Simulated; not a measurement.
**Run report: CH$_{6}$Ge, molecular dynamics (part 1 of 3)**

System: CH$_{6}$Ge.
Method: RKS PBE/def2-SVP.

It belongs to a series of runs on one base structure; here: dynamics from the highest image of the converged band. Figures and captions count atoms from 1; the log counts them from 0 in places.

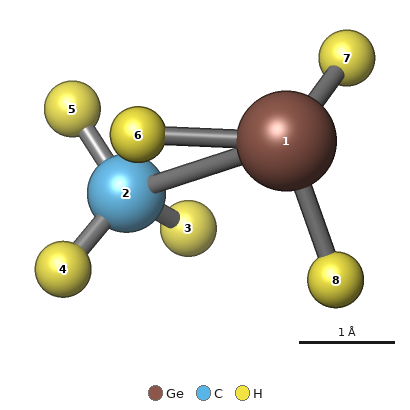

*The starting structure (ball-and-stick view, seen at a tilt; atoms are numbered from 1 in the order of the input). Sticks mark near contacts.*

### Input
```yaml
crystal:
  periodic: [false, false, false]
  atoms:
    - { symbol: Ge, position_ang: [0.286575, 0.023663, -0.48648] }
    - { symbol: C, position_ang: [1.04678, 0.003928, 1.745211] }
    - { symbol: H, position_ang: [0.068634, -0.114097, 2.240784] }
    - { symbol: H, position_ang: [1.702502, -0.858702, 1.959379] }
    - { symbol: H, position_ang: [1.521227, 0.958952, 2.032691] }
    - { symbol: H, position_ang: [1.676433, 0.123592, 0.221578] }
    - { symbol: H, position_ang: [-0.661342, 1.187189, -0.064613] }
    - { symbol: H, position_ang: [-0.428308, -1.324526, -0.167349] }
basis:
  gaussian: { orbitals: def2-SVP }
hamiltonian:
  xc: pbe
md:
  timestep: 0.5
  n_steps: 200
  ensemble: nve
  temperature: 300.0
  initial_velocities: maxwell_boltzmann
  seed: 4032
```

Hardware: 1 thread of Arm Neoverse V1, 24 GiB of memory available, shared host.

Launch command:
```bash
dft run input.yaml --threads 1 --pin off --max-ram 2048MiB --backend cpu --events-out ev --progress --plain --runs-dir out
```

### What the program printed
```
Engine: dft, aarch64-unknown-linux-gnu
Functional definition: PBE
  parameter kappa = 0.804
  parameter beta = 0.06672455060314922
  exchange = pbe_x(kappa = kappa, mu = beta*pi^2/3)
  correlation = pbe_c(beta = beta)
857 factors; their error is unknown
mean field evaluation 1: about -57622.8858 eV, gradient 6.0e1 eV
mean field evaluation 2: about -57597.1342 eV, gradient 9.8e1 eV
mean field evaluation 4: about -57631.5415 eV, gradient 1.1e1 eV
mean field evaluation 8: about -57632.1190 eV, gradient 1.2e-1 eV
mean field evaluation 16: about -57632.1191 eV, gradient 5.6e-5 eV
mean field -57632.11909189 eV, -2117.9413121736 hartree, gradient 5.6e-5 eV, S^2 0.000000; 0 other end points of the search recorded, 0 dependent functions left out
the calculation of the forces begins
reference -57632.11912462 eV, -2117.9413133763 hartree; 22, 22 occupied and 54, 54 virtual orbitals, 857 factors
md step     0: t =     0.00 fs  T =   300.0 K  F+E_penalty+E_count = -57632.11909189 eV  E_kin = 0.232668 eV  conserved = -57631.88642389 eV  (25 SCF iters)
these checks for a lower state are left out or cut short: starts, cluster_reference, orbital_swaps, neighbouring_geometries, increment
857 factors; their error is unknown
mean field -57632.11277513 eV, -2117.9410800369 hartree, gradient 1.4e-5 eV, S^2 0.000000; 0 other end points of the search recorded, 0 dependent functions left out
the calculation of the forces begins
reference -57632.11280784 eV, -2117.9410812390 hartree; 22, 22 occupied and 54, 54 virtual orbitals, 857 factors
md step     1: t =     0.50 fs  T =   292.1 K  F+E_penalty+E_count = -57632.11277513 eV  E_kin = 0.226526 eV  conserved = -57631.88624864 eV  (27 SCF iters)
[... from here on the SCF iterations and repeated set-up lines of each step are left out, up to the last step ...]
md step     2: t =     1.00 fs  T =   270.7 K  F+E_penalty+E_count = -57632.09589183 eV  E_kin = 0.209940 eV  conserved = -57631.88595212 eV  (27 SCF iters)
md step     3: t =     1.50 fs  T =   241.4 K  F+E_penalty+E_count = -57632.07284503 eV  E_kin = 0.187213 eV  conserved = -57631.88563249 eV  (27 SCF iters)
md step     4: t =     2.00 fs  T =   210.4 K  F+E_penalty+E_count = -57632.04852880 eV  E_kin = 0.163163 eV  conserved = -57631.88536574 eV  (27 SCF iters)
md step     5: t =     2.50 fs  T =   183.0 K  F+E_penalty+E_count = -57632.02710759 eV  E_kin = 0.141912 eV  conserved = -57631.88519590 eV  (28 SCF iters)
md step     6: t =     3.00 fs  T =   162.6 K  F+E_penalty+E_count = -57632.01127990 eV  E_kin = 0.126143 eV  conserved = -57631.88513658 eV  (28 SCF iters)
md step     7: t =     3.50 fs  T =   150.7 K  F+E_penalty+E_count = -57632.00202069 eV  E_kin = 0.116842 eV  conserved = -57631.88517916 eV  (28 SCF iters)
md step     8: t =     4.00 fs  T =   146.2 K  F+E_penalty+E_count = -57631.99869200 eV  E_kin = 0.113391 eV  conserved = -57631.88530126 eV  (28 SCF iters)
md step     9: t =     4.50 fs  T =   146.9 K  F+E_penalty+E_count = -57631.99939703 eV  E_kin = 0.113926 eV  conserved = -57631.88547139 eV  (27 SCF iters)
md step    10: t =     5.00 fs  T =   149.4 K  F+E_penalty+E_count = -57632.00150305 eV  E_kin = 0.115854 eV  conserved = -57631.88564876 eV  (27 SCF iters)
md step    11: t =     5.50 fs  T =   150.3 K  F+E_penalty+E_count = -57632.00232181 eV  E_kin = 0.116541 eV  conserved = -57631.88578113 eV  (27 SCF iters)
md step    12: t =     6.00 fs  T =   147.2 K  F+E_penalty+E_count = -57631.99994620 eV  E_kin = 0.114135 eV  conserved = -57631.88581165 eV  (27 SCF iters)
md step    13: t =     6.50 fs  T =   139.8 K  F+E_penalty+E_count = -57631.99412390 eV  E_kin = 0.108425 eV  conserved = -57631.88569904 eV  (27 SCF iters)
md step    14: t =     7.00 fs  T =   130.7 K  F+E_penalty+E_count = -57631.98683389 eV  E_kin = 0.101382 eV  conserved = -57631.88545219 eV  (27 SCF iters)
md step    15: t =     7.50 fs  T =   124.9 K  F+E_penalty+E_count = -57631.98205944 eV  E_kin = 0.096903 eV  conserved = -57631.88515638 eV  (27 SCF iters)
md step    16: t =     8.00 fs  T =   128.3 K  F+E_penalty+E_count = -57631.98442112 eV  E_kin = 0.099467 eV  conserved = -57631.88495428 eV  (27 SCF iters)
md step    17: t =     8.50 fs  T =   144.5 K  F+E_penalty+E_count = -57631.99700568 eV  E_kin = 0.112035 eV  conserved = -57631.88497042 eV  (28 SCF iters)
md step    18: t =     9.00 fs  T =   173.2 K  F+E_penalty+E_count = -57632.01952471 eV  E_kin = 0.134300 eV  conserved = -57631.88522434 eV  (27 SCF iters)
md step    19: t =     9.50 fs  T =   209.5 K  F+E_penalty+E_count = -57632.04805189 eV  E_kin = 0.162444 eV  conserved = -57631.88560824 eV  (28 SCF iters)
md step    20: t =    10.00 fs  T =   245.9 K  F+E_penalty+E_count = -57632.07664355 eV  E_kin = 0.190689 eV  conserved = -57631.88595439 eV  (28 SCF iters)
md step    21: t =    10.50 fs  T =   275.6 K  F+E_penalty+E_count = -57632.09987813 eV  E_kin = 0.213747 eV  conserved = -57631.88613135 eV  (28 SCF iters)
md step    22: t =    11.00 fs  T =   295.0 K  F+E_penalty+E_count = -57632.11489536 eV  E_kin = 0.228800 eV  conserved = -57631.88609566 eV  (28 SCF iters)
md step    23: t =    11.50 fs  T =   304.6 K  F+E_penalty+E_count = -57632.12210466 eV  E_kin = 0.236214 eV  conserved = -57631.88589020 eV  (28 SCF iters)
md step    24: t =    12.00 fs  T =   308.2 K  F+E_penalty+E_count = -57632.12459902 eV  E_kin = 0.238998 eV  conserved = -57631.88560065 eV  (27 SCF iters)
md step    25: t =    12.50 fs  T =   311.4 K  F+E_penalty+E_count = -57632.12686347 eV  E_kin = 0.241547 eV  conserved = -57631.88531653 eV  (27 SCF iters)
md step    26: t =    13.00 fs  T =   320.1 K  F+E_penalty+E_count = -57632.13338372 eV  E_kin = 0.248277 eV  conserved = -57631.88510688 eV  (27 SCF iters)
md step    27: t =    13.50 fs  T =   338.5 K  F+E_penalty+E_count = -57632.14755001 eV  E_kin = 0.262537 eV  conserved = -57631.88501268 eV  (27 SCF iters)
md step    28: t =    14.00 fs  T =   368.7 K  F+E_penalty+E_count = -57632.17099579 eV  E_kin = 0.285944 eV  conserved = -57631.88505200 eV  (27 SCF iters)
md step    29: t =    14.50 fs  T =   410.1 K  F+E_penalty+E_count = -57632.20331988 eV  E_kin = 0.318090 eV  conserved = -57631.88522972 eV  (27 SCF iters)
md step    30: t =    15.00 fs  T =   459.7 K  F+E_penalty+E_count = -57632.24205558 eV  E_kin = 0.356512 eV  conserved = -57631.88554386 eV  (27 SCF iters)
md step    31: t =    15.50 fs  T =   511.6 K  F+E_penalty+E_count = -57632.28278574 eV  E_kin = 0.396801 eV  conserved = -57631.88598521 eV  (27 SCF iters)
md step    32: t =    16.00 fs  T =   558.2 K  F+E_penalty+E_count = -57632.31942990 eV  E_kin = 0.432910 eV  conserved = -57631.88651964 eV  (27 SCF iters)
md step    33: t =    16.50 fs  T =   590.4 K  F+E_penalty+E_count = -57632.34493561 eV  E_kin = 0.457876 eV  conserved = -57631.88705975 eV  (26 SCF iters)
md step    34: t =    17.00 fs  T =   600.0 K  F+E_penalty+E_count = -57632.35275333 eV  E_kin = 0.465313 eV  conserved = -57631.88743988 eV  (26 SCF iters)
md step    35: t =    17.50 fs  T =   582.8 K  F+E_penalty+E_count = -57632.33938850 eV  E_kin = 0.451961 eV  conserved = -57631.88742700 eV  (26 SCF iters)
md step    36: t =    18.00 fs  T =   542.7 K  F+E_penalty+E_count = -57632.30773248 eV  E_kin = 0.420913 eV  conserved = -57631.88681996 eV  (26 SCF iters)
md step    37: t =    18.50 fs  T =   495.1 K  F+E_penalty+E_count = -57632.26960318 eV  E_kin = 0.383950 eV  conserved = -57631.88565323 eV  (26 SCF iters)
md step    38: t =    19.00 fs  T =   464.4 K  F+E_penalty+E_count = -57632.24456778 eV  E_kin = 0.360188 eV  conserved = -57631.88438022 eV  (27 SCF iters)
md step    39: t =    19.50 fs  T =   475.7 K  F+E_penalty+E_count = -57632.25271680 eV  E_kin = 0.368960 eV  conserved = -57631.88375640 eV  (27 SCF iters)
md step    40: t =    20.00 fs  T =   540.6 K  F+E_penalty+E_count = -57632.30354620 eV  E_kin = 0.419256 eV  conserved = -57631.88429047 eV  (27 SCF iters)
md step    41: t =    20.50 fs  T =   648.6 K  F+E_penalty+E_count = -57632.38879021 eV  E_kin = 0.503050 eV  conserved = -57631.88574069 eV  (27 SCF iters)
md step    42: t =    21.00 fs  T =   772.0 K  F+E_penalty+E_count = -57632.48604001 eV  E_kin = 0.598752 eV  conserved = -57631.88728763 eV  (27 SCF iters)
md step    43: t =    21.50 fs  T =   880.0 K  F+E_penalty+E_count = -57632.57069096 eV  E_kin = 0.682477 eV  conserved = -57631.88821410 eV  (27 SCF iters)
md step    44: t =    22.00 fs  T =   952.2 K  F+E_penalty+E_count = -57632.62679450 eV  E_kin = 0.738465 eV  conserved = -57631.88832951 eV  (27 SCF iters)
md step    45: t =    22.50 fs  T =   983.3 K  F+E_penalty+E_count = -57632.65050746 eV  E_kin = 0.762636 eV  conserved = -57631.88787184 eV  (27 SCF iters)
md step    46: t =    23.00 fs  T =   979.8 K  F+E_penalty+E_count = -57632.64709030 eV  E_kin = 0.759894 eV  conserved = -57631.88719640 eV  (27 SCF iters)
md step    47: t =    23.50 fs  T =   953.1 K  F+E_penalty+E_count = -57632.62578269 eV  E_kin = 0.739220 eV  conserved = -57631.88656309 eV  (27 SCF iters)
md step    48: t =    24.00 fs  T =   915.1 K  F+E_penalty+E_count = -57632.59579046 eV  E_kin = 0.709704 eV  conserved = -57631.88608629 eV  (27 SCF iters)
md step    49: t =    24.50 fs  T =   874.9 K  F+E_penalty+E_count = -57632.56433218 eV  E_kin = 0.678557 eV  conserved = -57631.88577491 eV  (27 SCF iters)
md step    50: t =    25.00 fs  T =   839.0 K  F+E_penalty+E_count = -57632.53629314 eV  E_kin = 0.650704 eV  conserved = -57631.88558939 eV  (27 SCF iters)
md step    51: t =    25.50 fs  T =   811.3 K  F+E_penalty+E_count = -57632.51468189 eV  E_kin = 0.629199 eV  conserved = -57631.88548317 eV  (27 SCF iters)
md step    52: t =    26.00 fs  T =   794.1 K  F+E_penalty+E_count = -57632.50127151 eV  E_kin = 0.615851 eV  conserved = -57631.88542058 eV  (27 SCF iters)
md step    53: t =    26.50 fs  T =   788.8 K  F+E_penalty+E_count = -57632.49713635 eV  E_kin = 0.611759 eV  conserved = -57631.88537711 eV  (27 SCF iters)
md step    54: t =    27.00 fs  T =   796.5 K  F+E_penalty+E_count = -57632.50304231 eV  E_kin = 0.617706 eV  conserved = -57631.88533670 eV  (27 SCF iters)
md step    55: t =    27.50 fs  T =   818.0 K  F+E_penalty+E_count = -57632.51971171 eV  E_kin = 0.634417 eV  conserved = -57631.88529450 eV  (27 SCF iters)
md step    56: t =    28.00 fs  T =   854.4 K  F+E_penalty+E_count = -57632.54789195 eV  E_kin = 0.662619 eV  conserved = -57631.88527341 eV  (27 SCF iters)
md step    57: t =    28.50 fs  T =   906.0 K  F+E_penalty+E_count = -57632.58799139 eV  E_kin = 0.702648 eV  conserved = -57631.88534322 eV  (27 SCF iters)
md step    58: t =    29.00 fs  T =   971.4 K  F+E_penalty+E_count = -57632.63902799 eV  E_kin = 0.753409 eV  conserved = -57631.88561887 eV  (26 SCF iters)
md step    59: t =    29.50 fs  T =  1045.4 K  F+E_penalty+E_count = -57632.69697725 eV  E_kin = 0.810772 eV  conserved = -57631.88620555 eV  (27 SCF iters)
md step    60: t =    30.00 fs  T =  1117.0 K  F+E_penalty+E_count = -57632.75336565 eV  E_kin = 0.866272 eV  conserved = -57631.88709363 eV  (27 SCF iters)
md step    61: t =    30.50 fs  T =  1170.3 K  F+E_penalty+E_count = -57632.79569927 eV  E_kin = 0.907659 eV  conserved = -57631.88804059 eV  (27 SCF iters)
md step    62: t =    31.00 fs  T =  1189.9 K  F+E_penalty+E_count = -57632.81135533 eV  E_kin = 0.922810 eV  conserved = -57631.88854508 eV  (27 SCF iters)
md step    63: t =    31.50 fs  T =  1169.4 K  F+E_penalty+E_count = -57632.79502771 eV  E_kin = 0.906967 eV  conserved = -57631.88806043 eV  (27 SCF iters)
md step    64: t =    32.00 fs  T =  1121.5 K  F+E_penalty+E_count = -57632.75628499 eV  E_kin = 0.869794 eV  conserved = -57631.88649143 eV  (26 SCF iters)
md step    65: t =    32.50 fs  T =  1077.1 K  F+E_penalty+E_count = -57632.72001733 eV  E_kin = 0.835378 eV  conserved = -57631.88463895 eV  (27 SCF iters)
md step    66: t =    33.00 fs  T =  1070.6 K  F+E_penalty+E_count = -57632.71413043 eV  E_kin = 0.830292 eV  conserved = -57631.88383869 eV  (27 SCF iters)
md step    67: t =    33.50 fs  T =  1116.2 K  F+E_penalty+E_count = -57632.75039222 eV  E_kin = 0.865663 eV  conserved = -57631.88472916 eV  (27 SCF iters)
md step    68: t =    34.00 fs  T =  1197.7 K  F+E_penalty+E_count = -57632.81543965 eV  E_kin = 0.928854 eV  conserved = -57631.88658582 eV  (26 SCF iters)
md step    69: t =    34.50 fs  T =  1280.0 K  F+E_penalty+E_count = -57632.88088837 eV  E_kin = 0.992745 eV  conserved = -57631.88814369 eV  (26 SCF iters)
md step    70: t =    35.00 fs  T =  1331.8 K  F+E_penalty+E_count = -57632.92162257 eV  E_kin = 1.032901 eV  conserved = -57631.88872134 eV  (26 SCF iters)
md step    71: t =    35.50 fs  T =  1338.6 K  F+E_penalty+E_count = -57632.92657491 eV  E_kin = 1.038163 eV  conserved = -57631.88841214 eV  (26 SCF iters)
md step    72: t =    36.00 fs  T =  1303.2 K  F+E_penalty+E_count = -57632.89832978 eV  E_kin = 1.010691 eV  conserved = -57631.88763834 eV  (26 SCF iters)
md step    73: t =    36.50 fs  T =  1238.5 K  F+E_penalty+E_count = -57632.84731944 eV  E_kin = 0.960554 eV  conserved = -57631.88676521 eV  (27 SCF iters)
md step    74: t =    37.00 fs  T =  1160.9 K  F+E_penalty+E_count = -57632.78630812 eV  E_kin = 0.900322 eV  conserved = -57631.88598620 eV  (27 SCF iters)
md step    75: t =    37.50 fs  T =  1085.5 K  F+E_penalty+E_count = -57632.72719569 eV  E_kin = 0.841832 eV  conserved = -57631.88536322 eV  (27 SCF iters)
md step    76: t =    38.00 fs  T =  1024.9 K  F+E_penalty+E_count = -57632.67979124 eV  E_kin = 0.794896 eV  conserved = -57631.88489490 eV  (27 SCF iters)
md step    77: t =    38.50 fs  T =   989.0 K  F+E_penalty+E_count = -57632.65160707 eV  E_kin = 0.767036 eV  conserved = -57631.88457061 eV  (27 SCF iters)
md step    78: t =    39.00 fs  T =   984.4 K  F+E_penalty+E_count = -57632.64785948 eV  E_kin = 0.763454 eV  conserved = -57631.88440558 eV  (26 SCF iters)
md step    79: t =    39.50 fs  T =  1014.3 K  F+E_penalty+E_count = -57632.67113706 eV  E_kin = 0.786680 eV  conserved = -57631.88445734 eV  (27 SCF iters)
md step    80: t =    40.00 fs  T =  1077.5 K  F+E_penalty+E_count = -57632.72050676 eV  E_kin = 0.835692 eV  conserved = -57631.88481487 eV  (27 SCF iters)
md step    81: t =    40.50 fs  T =  1166.5 K  F+E_penalty+E_count = -57632.79024424 eV  E_kin = 0.904689 eV  conserved = -57631.88555535 eV  (27 SCF iters)
md step    82: t =    41.00 fs  T =  1266.4 K  F+E_penalty+E_count = -57632.86886950 eV  E_kin = 0.982198 eV  conserved = -57631.88667165 eV  (27 SCF iters)
md step    83: t =    41.50 fs  T =  1355.9 K  F+E_penalty+E_count = -57632.93960094 eV  E_kin = 1.051618 eV  conserved = -57631.88798285 eV  (27 SCF iters)
md step    84: t =    42.00 fs  T =  1411.2 K  F+E_penalty+E_count = -57632.98352738 eV  E_kin = 1.094465 eV  conserved = -57631.88906239 eV  (27 SCF iters)
md step    85: t =    42.50 fs  T =  1414.6 K  F+E_penalty+E_count = -57632.98638069 eV  E_kin = 1.097103 eV  conserved = -57631.88927812 eV  (27 SCF iters)
md step    86: t =    43.00 fs  T =  1366.4 K  F+E_penalty+E_count = -57632.94786598 eV  E_kin = 1.059739 eV  conserved = -57631.88812715 eV  (27 SCF iters)
md step    87: t =    43.50 fs  T =  1292.4 K  F+E_penalty+E_count = -57632.88819028 eV  E_kin = 1.002311 eV  conserved = -57631.88587950 eV  (27 SCF iters)
md step    88: t =    44.00 fs  T =  1236.3 K  F+E_penalty+E_count = -57632.84273322 eV  E_kin = 0.958839 eV  conserved = -57631.88389461 eV  (27 SCF iters)
md step    89: t =    44.50 fs  T =  1235.1 K  F+E_penalty+E_count = -57632.84159891 eV  E_kin = 0.957916 eV  conserved = -57631.88368340 eV  (27 SCF iters)
```

Timing: the PBE/def2-SVP dynamics run behind this (8 atoms in its input) took 5.3 min on one thread of Arm Neoverse V1. The machine was shared, so the time is rough. The program was a development build.
